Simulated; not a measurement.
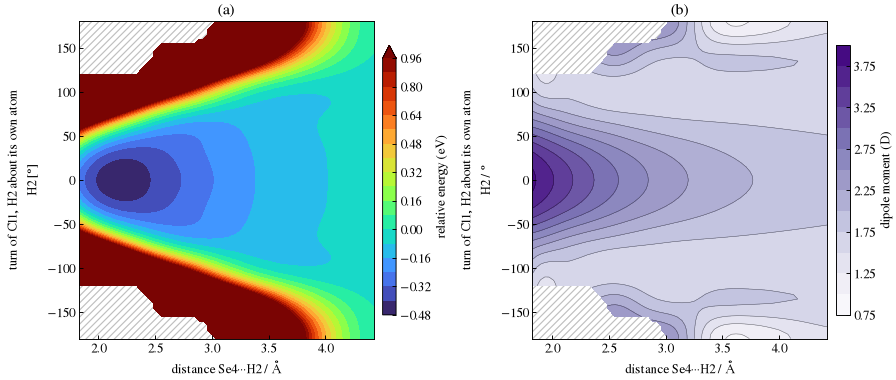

The pair ClH···C₂H₆Se. The turn is about an axis along (−0.90, 0.06, −0.44) in the frame of the relaxed pair, normal to the line between the partners. The first coordinate is: distance Se4···H2; the second: turn of Cl1, H2 about its own atom H2. The grid has 11 × 10 points. At 14 points there is no value (left out of the scan, as a rule where atoms come close). Points are written as (first, second). Energies: eV, counted from the two partners far apart, frozen as in the relaxed pair, each in its own basis (no counterpoise correction). The calculation used RKS PBE0-D4/def2-SVPD.

Panel (a) is the energy; panel (b) is the computed dipole moment, in D.

Drawn: filled contours, one colour for all values above the top of the scale, hatched blanks where no value was computed. Between grid points the surface is interpolated.

How does the dipole moment vary over the map, and what is it at the lowest grid point?

Leaving out the highest fifth of the energies, it runs from 0.99 D at (3.729 Å, −180°) to 3.80 D at (1.826 Å, 0°). At the lowest grid point, (2.099 Å, 0°), it is 3.37 D.

```tsv
second ↓, first →	1.826	1.930	2.099	2.308	2.547	2.812	3.098	3.404	3.729	4.070	4.426
144	–	–	–	–	2.30	2.00	1.81	1.75	1.72	1.71	1.71
108	1.72	1.52	1.61	1.63	1.61	1.60	1.60	1.61	1.63	1.65	1.67
72	2.41	2.29	2.12	1.96	1.85	1.77	1.73	1.70	1.69	1.69	1.68
36	3.42	3.27	3.03	2.77	2.52	2.31	2.14	2.01	1.91	1.84	1.80
0	3.80	3.63	3.37	3.08	2.79	2.53	2.31	2.14	2.01	1.92	1.86
−36	3.42	3.26	3.03	2.77	2.52	2.31	2.14	2.01	1.91	1.84	1.80
−72	2.41	2.28	2.11	1.96	1.85	1.77	1.73	1.70	1.69	1.68	1.68
−108	1.73	1.52	1.61	1.63	1.61	1.60	1.60	1.61	1.63	1.65	1.67
−144	–	–	–	–	2.30	2.00	1.81	1.75	1.72	1.71	1.71
−180	–	–	–	–	–	–	2.30	1.21	0.99	1.22	1.43
```

The run behind this (11 atoms in its input) took 40 min on one thread of Arm Neoverse N1. The command was `dft run input.yaml --threads 1 --pin off --max-ram 2560MiB --backend cpu --events-out ev --progress --plain --runs-dir out`. The host was shared with other jobs. The program was a development build.
